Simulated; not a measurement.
# Electron bands of CdI₂

A single layer of CdI₂ with a hexagonal cell, 3.5 Å from its lowest to its highest nuclei; a = 4.241 Å in the plane. The plot shows bands computed with PBE (a plane-wave cutoff of 420 eV and 6 × 6 × 1 k-points). Dots are the computed points. Zero is the top of the valence band.

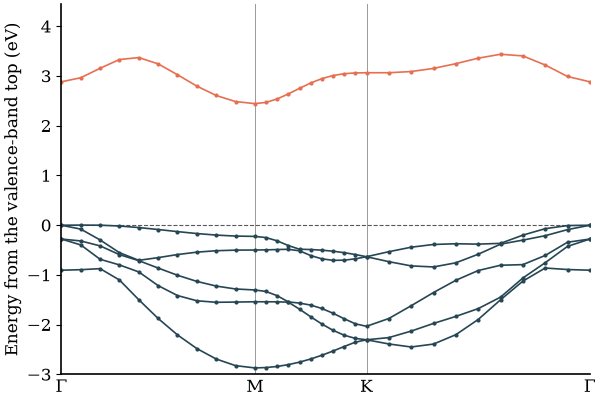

## Read from the plot

1. Where on the path is the highest filled state?
2. Where is the bottom of the conduction band?
3. Is the gap on this path direct, and how large is it?

## Answers

1. Between Γ and M (about 10 % of the way from Γ).
2. At M.
3. Indirect, 2.44 eV; the smallest vertical gap is 2.67 eV.

Gaps from PBE tend to fall short of measured ones, often by a third or more. Spin–orbit coupling is left out.

Run time: 5.3 s on 4 threads of Arm Neoverse V1, shared host (SCF and bands, PBE, CdI2, 3 atoms, k-mesh 6×6×1, cutoff 420 eV).
